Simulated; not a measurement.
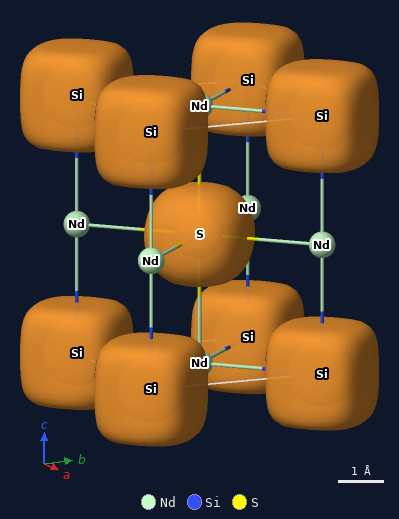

Figure. Nd$_{2}$SiS. Isosurface of the electron localisation function at 0.7 (orange), seen slightly off an axis. Only the valence region is drawn (cores and ρ < 0.01 e/Å³ removed). Sticks mark near contacts.

Space group P4/mmm; a structure generated by program, which may or may not match a known phase; computed without spin polarisation; no Hubbard U on the f states and no spin–orbit coupling.

Method: DFT PBE, scalar-relativistic, plane waves, PAW; 4f electrons in the core of a trivalent norm-conserving potential.

Input file:

```
crystal:
  lattice:
    - [4.1699552, 0.0, 0.0]
    - [0.0, 4.1699552, 0.0]
    - [0.0, 0.0, 5.8941729384]
  atoms:
    - { symbol: Nd, position: [0.0, 0.0, 0.5] }
    - { symbol: Nd, position: [0.5, 0.5, 0.0] }
    - { symbol: Si, position: [0.0, 0.0, 0.0] }
    - { symbol: S, position: [0.5, 0.5, 0.5] }
basis:
  ecutwfc: 660
kpoints:
  mp_grid: { grid: [12, 12, 8] }
hamiltonian:
  xc: pbe
  pseudopotentials:
    kind: paw
    paw: { Nd: "pseudopotentials/pbe/nc/lanthanide_3plus/Nd.nc.paw" }
scf:
  occupations: { method: gaussian, width: 0.1 }
  n_extra_bands: 10
output:
  forces: true
  stress: true
  eigenvalues: true
  populations: true
  dos: { projected: true, de: 0.02, nscf_kmesh: { grid: [15, 15, 10] } }
  bader: false
  write_density: true
  write_potential: true
  elf: true
  volumetric_format: npy
```

Command:

```sh
dft run input.yaml --threads 1 --pin off --max-ram 2560MiB --backend cpu --events-out ev --progress --plain --runs-dir out
```

Below, planes, directions and counts refer to the conventional cell (a = 4.17 Å, b = 4.17 Å, c = 5.89 Å, α = 90.00°, β = 90.00°, γ = 90.00°).

**Describe the localisation domains.**

The ELF exceeds this value in one region wrapped around S (its valence shell) and one region wrapped around Si (its valence shell), counted in one cell of 4 atoms. Any copies at cell faces, edges or corners count once.

Values along some short contacts:
Nd–Si (2.95 Å): the ELF peaks at about 0.80 in the valence shell of Si, 1.0 Å from its nucleus, and drops to about 0.25 between the two atoms. Nd–S (2.95 Å): the ELF peaks at about 0.85 in the valence shell of S, 0.8 Å from its nucleus, and drops to about 0.10 between the two atoms; no localised pair shows between them.

The PBE single point behind this (4 atoms in its input) took 92 s of wall time on one thread of Arm Neoverse V2, with a peak memory of 0.95 GiB. The host was shared, and the program was a development build.
